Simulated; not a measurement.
A series of calculations on AlNH₄F₂

**1. Relaxation**

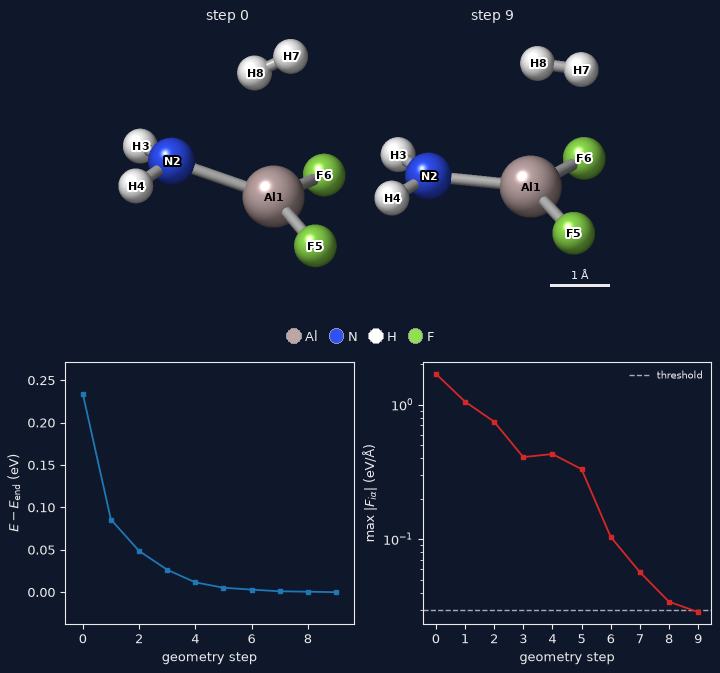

First and last geometry of a relaxation of AlNH4F2, with the history of the run. Style: ball-and-stick. Shown at a tilt.

The run was meant to prepare an end point of a later path (reaction) calculation, from a guessed geometry; whether the relaxed structure still is that end point isn't judged here.

Method: RKS PBE-D4/def2-mTZVP. Set-up: no spin polarisation; force threshold 0.03 eV/Å; at most 50 steps.

Question: Read the history and describe the run.

Answer: It converged. The largest move after the best rigid fit is that of H7, 0.51 Å. Largest moves by element: H 0.51 Å, F 0.34 Å, N 0.32 Å, Al 0.24 Å. Near-neighbour distances that change, for instance: Al1–N2 1.864 → 1.765 Å, H7–H8 0.718 → 0.758 Å, Al1–F5 1.659 → 1.665 Å. Bond angles that change, for instance: Al1–N2–H3 120.1° → 124.4°. The energy falls by 0.234 eV in 9 geometry steps. Largest force component: 1.7 eV/Å at the start, 0.029 eV/Å at the end. The run took 14 s on 2 threads of Arm Neoverse V2 (shared host), peak memory 0.15 GiB.

```json
{"step": "0", "E − E(0), eV": "0.0000", "largest force component, eV/Å": "1.6996"}
{"step": "1", "E − E(0), eV": "-0.1486", "largest force component, eV/Å": "1.0548"}
{"step": "2", "E − E(0), eV": "-0.1857", "largest force component, eV/Å": "0.7478"}
{"step": "3", "E − E(0), eV": "-0.2079", "largest force component, eV/Å": "0.4076"}
{"step": "4", "E − E(0), eV": "-0.2228", "largest force component, eV/Å": "0.4294"}
{"step": "5", "E − E(0), eV": "-0.2291", "largest force component, eV/Å": "0.3318"}
{"step": "6", "E − E(0), eV": "-0.2313", "largest force component, eV/Å": "0.1041"}
{"step": "7", "E − E(0), eV": "-0.2333", "largest force component, eV/Å": "0.0570"}
{"step": "8", "E − E(0), eV": "-0.2338", "largest force component, eV/Å": "0.0343"}
{"step": "9", "E − E(0), eV": "-0.2344", "largest force component, eV/Å": "0.0287"}
```

Limits of the set-up: the start holds two separate molecules, 2.3 Å apart at their closest, whose relative position is a soft coordinate.

**2. Relaxation**

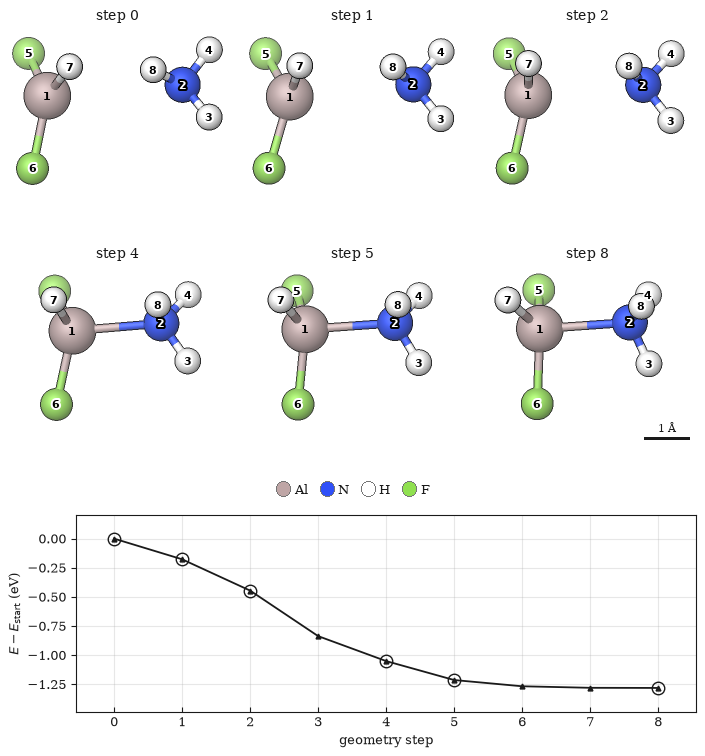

Frames of a relaxation of AlNH$_{4}$F$_{2}$, marked on the history of the run. A ball-and-stick model, seen at a tilt.

The run was meant to prepare an end point of a later path (reaction) calculation, from a guessed geometry; whether the relaxed structure still is that end point isn't judged here.

All numbers below come from RKS PBE-D4/def2-mTZVP. Settings: no spin polarisation; force threshold 0.03 eV/Å; at most 50 steps.

> What happens along the run?

The energy falls by 1.281 eV in 8 geometry steps. Largest force component: 0.79 eV/Å at the start, 0.022 eV/Å at the end. The atom that moves furthest after the best rigid fit is F5 (0.91 Å). Largest moves by element: F 0.91 Å, H 0.86 Å, Al 0.58 Å, N 0.51 Å. Among the contacts that change: Al1–N2 3.099 → 2.049 Å, Al1–F5 1.664 → 1.691 Å, Al1–H7 1.568 → 1.591 Å, N2–H8 1.043 → 1.025 Å. New bonds form, among them: Al1–N2 (3.10 → 2.05 Å). Bond angles that change, for instance: F5–Al1–F6 118.2° → 115.0°, F5–Al1–H7 120.7° → 118.0°. The run took 13 s on 2 threads of Arm Neoverse V2, on a shared host, peak memory 0.15 GiB. From step 0 to 1: H8 moves most (0.20 Å), energy −0.177 eV. From step 1 to 2: F5 moves most (0.19 Å), energy −0.269 eV. From step 2 to 4: Al and F atoms move most (0.35 Å), energy −0.605 eV. From step 4 to 5: H7 moves most (0.17 Å), energy −0.163 eV. From step 5 to 8: H8 moves most (0.20 Å), energy −0.068 eV.

```tsv
step	E − E(0), eV	largest force component, eV/Å
0	0.0000	0.7930
1	-0.1773	1.1868
2	-0.4459	1.7315
3	-0.8366	0.5901
4	-1.0508	0.9457
5	-1.2135	0.6398
6	-1.2670	0.3759
7	-1.2802	0.0618
8	-1.2814	0.0215
```

**3. Path**

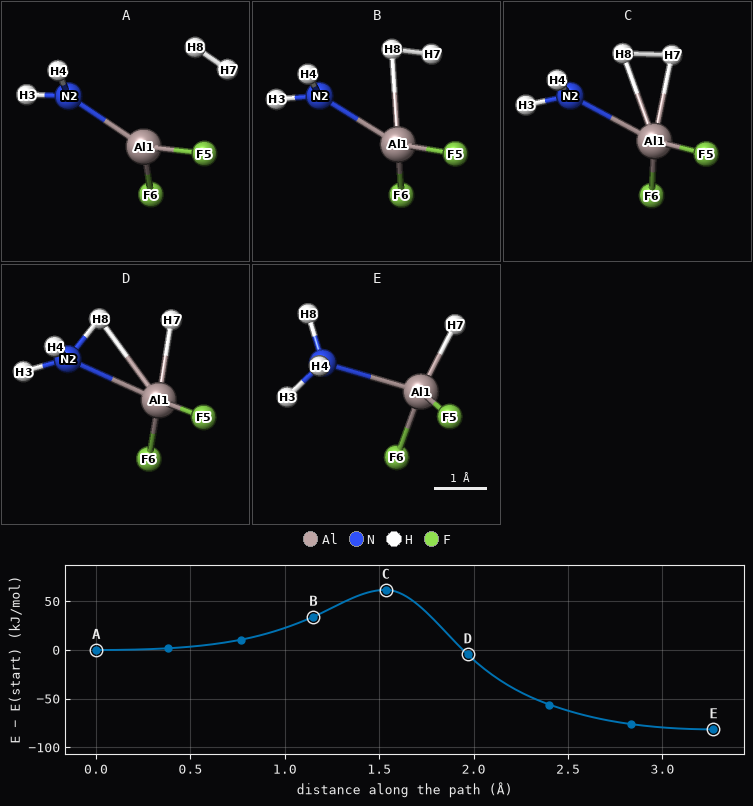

A search for the minimum-energy path of AlNH₄F₂, made up at the start of AlNH$_{2}$F$_{2}$ and H2 by the nudged elastic band. Images are numbered from 0 (start) to 8 (end). Frames A to E are images 0, 3, 4, 5, 8. Style: ball-and-stick. Shown at a tilt.

Computed with RKS PBE-D4/def2-mTZVP. Run with 7 movable images; climbing image; force threshold 0.03 eV/Å; iteration limit 60; starting path through a guess of the saddle point.

Q: What happens along the path, and what is the barrier?

A: Breaking: H7–H8 (0.76 → 1.01 at the top → 3.00 Å). Forming: Al1–H7 (2.45 → 1.80 at the top → 1.59 Å), N2–H8 (2.91 → 1.46 at the top → 1.03 Å). The energy climbs by 61.7 kJ/mol to image 4 and then falls by 143.1 kJ/mol, so the end point sits at −81.4 kJ/mol. The band converged in 10 iterations. The largest component of the band force went from 3.5 to 0.024 eV/Å. The climbing image converged on the top of the path. Its vibrational analysis gives one imaginary mode (1089i cm⁻¹), as a transition state must have.

Limits of the set-up: the start holds two separate molecules, 2.4 Å apart at their closest, whose relative position is a soft coordinate.

Cost: 87 s on 2 threads of Arm Neoverse V2, with other jobs on the host, peak memory 0.15 GiB.
